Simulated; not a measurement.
# Pt(111) with 4 layers of random Pt-Pd, 2x2: scattering by chemical disorder

How strongly does chemical disorder scatter in Pt(111) with 4 layers of random Pt-Pd, 2x2?

Method: plane-wave DFT, PBE, PAW files; ballistic transport by layer matching (Landauer), zero bias; PAW set soft_1.

## (1) Starting point

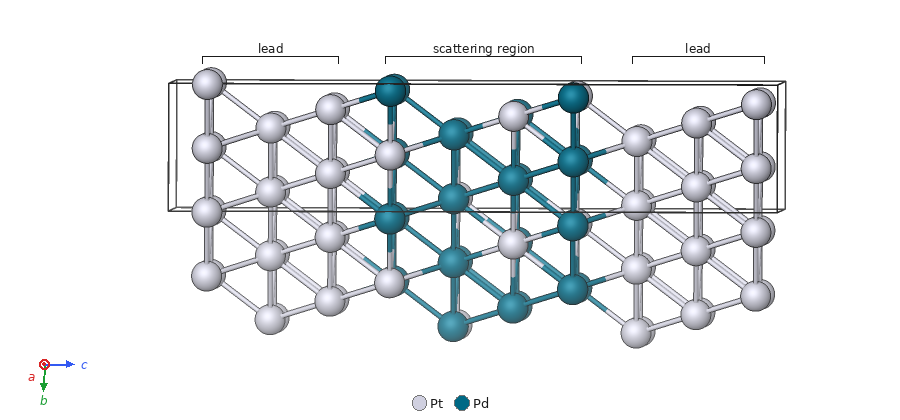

The cell as given, from the side, with the c axis across the page (platinum light grey, palladium blue). 1×2×1 cells are drawn.

The cell holds 40 atoms: 28 Pt and 12 Pd. Cell: a = 5.546 Å, b = 5.546 Å, c = 22.699 Å, α = 93.5°, β = 86.5°, γ = 120.0°. It derives from Pt. Regions: lead, 24 atoms (24 Pt); scattering region, 16 atoms (12 Pd and 4 Pt). The structure is stacked along c, and the current runs across the ab planes.

## (2) With 4 alloy layers

In 4 layers a share of 0.75 of the sites is given to Pd at random. The layers about the cell's end stay perfect and serve as the lead. Disorder leaves little or no symmetry, which makes such runs dear. Energies from -0.05 to 0.05 eV in steps of 0.05 eV are too few for the program's thermal sum, so it prints no conductance; for a metal the transmission near the Fermi level serves, at a fraction of the cost.

The input, input.yaml:

```yaml
crystal:
  lattice:
    - [5.5462627489, 0.0, 0.0]
    - [-2.7731313745, 4.8032044366, 0.0]
    - [1.3865656872, -0.8005340728, 22.6425228571]
  atoms:
    - { symbol: Pt, position: [0.9916666667, 0.0083333333, 0.05] }
    - { symbol: Pt, position: [0.9916666667, 0.5083333333, 0.05] }
    - { symbol: Pt, position: [0.4916666667, 0.0083333333, 0.05] }
    - { symbol: Pt, position: [0.4916666667, 0.5083333333, 0.05] }
    - { symbol: Pt, position: [0.1416666667, 0.3583333333, 0.15] }
    - { symbol: Pt, position: [0.1416666667, 0.8583333333, 0.15] }
    - { symbol: Pt, position: [0.6416666667, 0.3583333333, 0.15] }
    - { symbol: Pt, position: [0.6416666667, 0.8583333333, 0.15] }
    - { symbol: Pt, position: [0.2916666667, 0.2083333333, 0.25] }
    - { symbol: Pt, position: [0.2916666667, 0.7083333333, 0.25] }
    - { symbol: Pt, position: [0.7916666667, 0.2083333333, 0.25] }
    - { symbol: Pt, position: [0.7916666667, 0.7083333333, 0.25] }
    - { symbol: Pd, position: [0.9416666667, 0.0583333333, 0.35] }
    - { symbol: Pt, position: [0.9416666667, 0.5583333333, 0.35] }
    - { symbol: Pd, position: [0.4416666667, 0.0583333333, 0.35] }
    - { symbol: Pd, position: [0.4416666667, 0.5583333333, 0.35] }
    - { symbol: Pd, position: [0.0916666667, 0.4083333333, 0.45] }
    - { symbol: Pt, position: [0.0916666667, 0.9083333333, 0.45] }
    - { symbol: Pd, position: [0.5916666667, 0.4083333333, 0.45] }
    - { symbol: Pd, position: [0.5916666667, 0.9083333333, 0.45] }
    - { symbol: Pd, position: [0.2416666667, 0.2583333333, 0.55] }
    - { symbol: Pd, position: [0.2416666667, 0.7583333333, 0.55] }
    - { symbol: Pt, position: [0.7416666667, 0.2583333333, 0.55] }
    - { symbol: Pd, position: [0.7416666667, 0.7583333333, 0.55] }
    - { symbol: Pd, position: [0.8916666667, 0.1083333333, 0.65] }
    - { symbol: Pd, position: [0.8916666667, 0.6083333333, 0.65] }
    - { symbol: Pt, position: [0.3916666667, 0.1083333333, 0.65] }
    - { symbol: Pd, position: [0.3916666667, 0.6083333333, 0.65] }
    - { symbol: Pt, position: [0.0416666667, 0.4583333333, 0.75] }
    - { symbol: Pt, position: [0.0416666667, 0.9583333333, 0.75] }
    - { symbol: Pt, position: [0.5416666667, 0.4583333333, 0.75] }
    - { symbol: Pt, position: [0.5416666667, 0.9583333333, 0.75] }
    - { symbol: Pt, position: [0.1916666667, 0.3083333333, 0.85] }
    - { symbol: Pt, position: [0.1916666667, 0.8083333333, 0.85] }
    - { symbol: Pt, position: [0.6916666667, 0.3083333333, 0.85] }
    - { symbol: Pt, position: [0.6916666667, 0.8083333333, 0.85] }
    - { symbol: Pt, position: [0.8416666667, 0.1583333333, 0.95] }
    - { symbol: Pt, position: [0.8416666667, 0.6583333333, 0.95] }
    - { symbol: Pt, position: [0.3416666667, 0.1583333333, 0.95] }
    - { symbol: Pt, position: [0.3416666667, 0.6583333333, 0.95] }
kpoints:
  mp_grid: { grid: [5, 5, 1] }
hamiltonian:
  xc: pbe
  pseudopotentials: { kind: paw, paw: { folder: soft_1 } }
scf:
  occupations: { method: fermi_dirac, width: 0.1 }
output:
  transmission:
    leads: [[0, 4]]
    kmesh: [10, 10]
    e_range: [-0.05, 0.05]
    de: 0.05
  write_potential: true
  write_density: true
  volumetric_format: npy
```

Started as:

```bash
dft run input.yaml --threads 4 --pin off --max-ram 15360MiB --backend cpu --events-out ev --progress --plain --runs-dir out
```

Numbers of over 12 decimals in the logs are rounded to 6 here.

What it wrote:

```text
Engine: dft, aarch64-unknown-linux-gnu
Pseudopotentials: kind: paw
Pseudopotential: Pt, paw, valence charge 18, recommended cutoff 420 eV (normal), soft_1/Pt.paw
Pseudopotential: Pd, paw, valence charge 18, recommended cutoff 420 eV (normal), soft_1/Pd.paw
Functional definition: PBE
  parameter kappa = 0.804
  parameter beta = 0.066725
  exchange = pbe_x(kappa = kappa, mu = beta*pi^2/3)
  correlation = pbe_c(beta = beta)
Crystal: 40 atoms, lattice volume = 603.193 Å³
Basis set: ecut = 420 eV, 11827 PW (Γ)
Bands: 432, of which v1, the nominal top of the filled ones, is band 360 counted from 1 (359 counted from 0)
Symmetry: 2 space group operations
Space group: C2 (ITA 5), of the structure as read, at distance tolerance 8.4e-5 Å
k-points: 9 of 25 (time reversal used)
Non-local potential: Pt, projectors of the file, l = 0: 3, l = 1: 2, l = 2: 2, l = 3: 1
Non-local potential: Pd, projectors of the file, l = 0: 2, l = 1: 2, l = 2: 2, l = 3: 1
PAW form: soft (Blöchl's): semilocal exchange-correlation on the pseudo side does not see the compensation charge
PAW one-centre angular grid: Pt, 590 points (default); XC on 64 Gauss nodes
PAW one-centre angular grid: Pd, 590 points (default); XC on 64 Gauss nodes
Initial density: superposition of atomic densities (chi_scale 0.1, normalization cell, long waves of neutral atoms (reshape's long-wave potential 3.16 eV rms, cloud 2.75 Å wide))
Initial wavefunctions: pseudopotential atomic-orbital guess
Functional: x = pbe(κ = 0.804, μ = 0.219515), c = pbe(β = 0.066725)
SCF iter   1: F=—  HF=-434400.146368 eV  |F-HF|=—  |Δ(HF+E_count)|=         —  Δρ=1.75e-1  dr2=1.83e3  ethr=3.10e-3  ⟨swp⟩=4.0  Hψ=11405  notcnv=0  defer=139
preconditioner: auto → Kerker (q_TF=auto, 2.810 Å⁻¹)  [metal: Δε(μ)=0.004 eV  Ē_g=8.454 eV  σ=0.100 eV  W_gap=0.01  n_scr=246 (ndim 8)  ℏωp=30.2 eV  f_vac=0.000  D(μ)=39.91/eV (n_scr^D=368)]
SCF iter   2: F=—  HF=-434374.188081 eV  |F-HF|=—  |Δ(HF+E_count)|=    2.60e1  Δρ=7.00e-2  dr2=2.59e2  ethr=3.10e-3  ⟨swp⟩=2.1  Hψ=6797  notcnv=0  defer=344
SCF iter   3: F=—  HF=-434368.041743 eV  |F-HF|=—  |Δ(HF+E_count)|=    6.15e0  Δρ=2.09e-2  dr2=1.09e1  ethr=3.10e-3  ⟨swp⟩=2.4  Hψ=5774  notcnv=0  defer=344
SCF iter   4: F=—  HF=-434367.787368 eV  |F-HF|=—  |Δ(HF+E_count)|=   2.54e-1  Δρ=8.92e-3  dr2=1.05e1  ethr=1.52e-3  ⟨swp⟩=2.1  Hψ=4604  notcnv=0  defer=349
SCF iter   5: F=—  HF=-434367.753252 eV  |F-HF|=—  |Δ(HF+E_count)|=   3.41e-2  Δρ=4.78e-3  dr2=3.22e0  ethr=1.45e-3  ⟨swp⟩=1.0  Hψ=3528  notcnv=0  defer=354
SCF iter   6: F=—  HF=-434367.735085 eV  |F-HF|=—  |Δ(HF+E_count)|=   1.82e-2  Δρ=1.76e-3  dr2=5.34e-1  ethr=4.47e-4  ⟨swp⟩=1.0  Hψ=3528  notcnv=0  defer=359
SCF iter   7: F=—  HF=-434367.732308 eV  |F-HF|=—  |Δ(HF+E_count)|=   2.78e-3  Δρ=2.66e-4  dr2=1.69e-2  ethr=7.42e-5  ⟨swp⟩=1.0  Hψ=3528  notcnv=0  defer=359
SCF iter   8: F=—  HF=-434367.732217 eV  |F-HF|=—  |Δ(HF+E_count)|=   9.15e-5  Δρ=6.35e-5  dr2=1.27e-4  ethr=2.34e-6  ⟨swp⟩=1.0  Hψ=3528  notcnv=0  defer=359
SCF iter   9: F=—  HF=-434367.732203 eV  |F-HF|=—  |Δ(HF+E_count)|=   1.36e-5  Δρ=2.12e-5  dr2=6.10e-5  ethr=1.77e-8  ⟨swp⟩=1.0  Hψ=3528  notcnv=0  defer=359
SCF iter  10: F=—  HF=-434367.731128 eV  |F-HF|=—  |Δ(HF+E_count)|=   1.08e-3  Δρ=6.94e-6  dr2=1.49e-6  ethr=8.48e-9  ⟨swp⟩=1.0  Hψ=3732  notcnv=0  defer=359
SCF iter  11: F=-434367.731128 eV  HF=-434367.731128 eV  |F-HF|=6.29e-8  |Δ(HF+E_count)|=   2.78e-8  Δρ=1.94e-6  dr2=6.93e-8  ethr=1.39e-11  ⟨swp⟩=8.3  Hψ=13321  notcnv=0
SCF 1 converged in 11 iterations: F = -434367.731128 eV  dr2 = 6.93e-8
  greatest PAW one-centre occupation: 1.000 electrons in one spin orbital (limit 2), on the Pt atom at site 35 (counted from 0), in its partial waves of l = 0
transmission: 208 of 2080 steps passed
transmission: 416 of 2080 steps passed
[...]
transmission: 2080 of 2080 steps passed
SCF converged after 11 iterations
Free energy (F): -434367.731128 eV
Harris-Foulkes:  -434367.731128 eV  (|F-HF|=6.29e-8)
Internal energy: -434365.495832 eV  (E = F + TS)
E sigma→0 (E₀):  -434366.613480 eV
Entropy (-TS):   -2.235296 eV (-55.882 meV/atom)
Fermi energy:    22.121607 eV
--- Per-component energies (eV) ---
  E_band       = -5379.770496
  E_kinetic    = 22103.680099
  E_local      = -62255.568231  (includes V_loc(G=0)·N_el)
  E_nonlocal   = 10156.827002
  E_hartree    = 24166.387122
  E_xc         = -8173.703220
  E_vxc        = -9709.838177  (∫ρ·V_xc dr)
  E_paw        = -311277.498822  (= ΣΔE_a)
  E_vpaw       = -14007.668942  (= ΣTr[D̂ρ^β])
  E_aug_tail   = 0.034014  (compensation charges beyond the density's cutoff)
  E_ewald      = -109085.653796
  E_smearing   = -2.235296  (= −TS)
  E_closure    = -0.000000  (closes the sum)
  Σ components = -434367.731128   (vs F -434367.731128, Δ=0.00e0)
--- Band table (eV; the first three rows and the last of 9) ---
  k-point 0: bands = [... 356 lower, 22.2639, 22.2810, 22.2823, 22.3334, 22.3337, 22.3450, 22.3584, 22.3833, ... 68 higher]
  k-point 1: bands = [... 356 lower, 22.0787, 22.0879, 22.0960, 22.1174, 22.1494, 22.1698, 22.2165, 22.3033, ... 68 higher]
  k-point 2: bands = [... 356 lower, 22.0032, 22.0228, 22.1046, 22.1320, 22.1733, 22.1970, 22.2174, 22.2339, ... 68 higher]
  k-point 8: bands = [... 356 lower, 22.0210, 22.0832, 22.0930, 22.1185, 22.1249, 22.1645, 22.1878, 22.2248, ... 68 higher]
--- Transmission ---
  basis      : 241 plane waves across, 40 finite elements along
  points     : 52, standing for a mesh of 10 x 10
  energies   : 3 from -0.050000 to 0.050000 eV about the Fermi level, 0.050000 eV apart; the leads are filled to 0.000000 eV, and channels, transmission and decay are at 0.000000 eV
  crystal 0  : Pt4, at the sites [0, 4], period 2.2643 Å, over 13.59 Å; its Hamiltonian steps by up to 12.7 meV
    offset         : up to 0.0000 Å between an atom of the period and one for which it stands
    channels       : 6.650000e0 a spin
    conductance    : none, the energies end too early or step too widely for 300 K: set another output.transmission.e_range or a lower de, or, where they end at an eighth of basis.ecutwfc, a higher one
  junction   : crystal 0 to crystal 0, 0.70 to 21.08 Å
    transmission   : 4.467569e0 a spin
    conductance    : none, the energies end too early or step too widely for 300 K: set another output.transmission.e_range or a lower de, or, where they end at an eighth of basis.ecutwfc, a higher one
```

Elapsed: 10 min, on 4 threads of Arm Neoverse V1, shared host; peak memory 5.2 GiB; 38 min of CPU time.

In the SCF lines HF is the Harris–Foulkes energy and dr2 the Hartree energy of the density residual, in eV; the loop may stop once dr2 is under the threshold and the program's other checks hold. Hψ counts applications of the Hamiltonian.

This step gave:

```
free energy                                    : -434367.7311 eV
energy at zero smearing                        : -434366.6135 eV
Fermi energy                                   : 22.12 eV
cell area                                      : 26.64 Å²
transmission per spin nearest the Fermi level  : 4.468
open channels per spin nearest the Fermi level : 6.65
step of the lead's potential                   : 12.7 meV
```

Per spin. Table of transmission, zone mean by energy, zero at the Fermi level:

```tsv
energy (eV)	transmission, zone mean
-0.0500	5.02
0.0000	4.47
0.0500	4.08
```

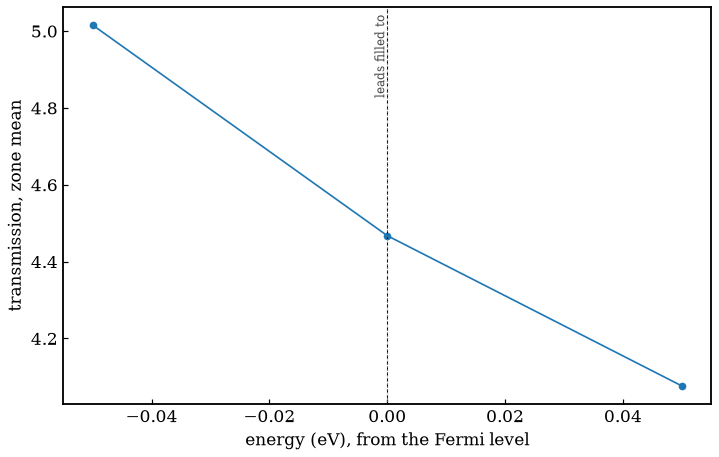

Transmission, zone mean, plotted against energy.

Per spin. The open channels, zone mean, lead by energy, zero at the Fermi level:

```tsv
energy (eV)	open channels, zone mean, lead
-0.0500	7.22
0.0000	6.65
0.0500	6.15
```

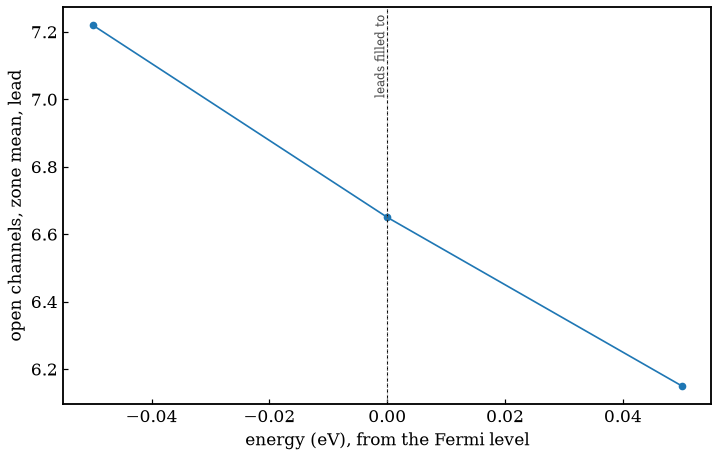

Open channels, zone mean, lead against energy.

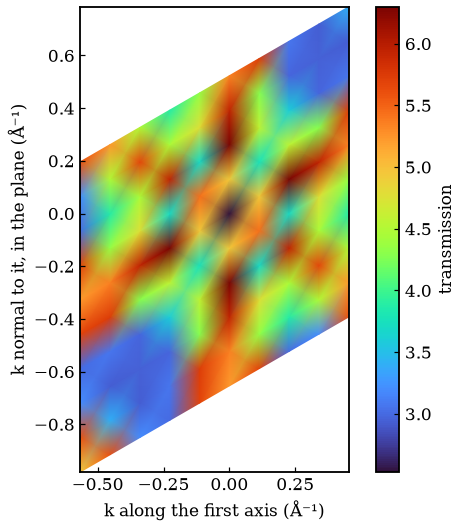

Transmission over k1 and k2. At 0.0000 eV from the Fermi level.

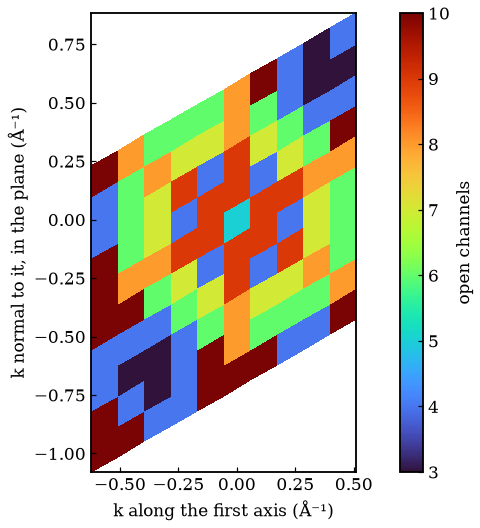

Open channels over k1 and k2. At 0.0000 eV from the Fermi level.

Over the solved energies the transmission per spin lies between 4.08 and 5.02, out of 6.67 channels of the lead on average (up to 7.22).

(Continued in part 2 of 2.)

[Logs are printed without paths, hosts, clocks, repeated set-up lines and the standing remarks that a program may print on its own settings, such as how far it seeks lower states.]

[Hosts, paths, dates, database ids (printed as entryN), source tags and the programs' standing remarks are cut or masked in the printed files.]
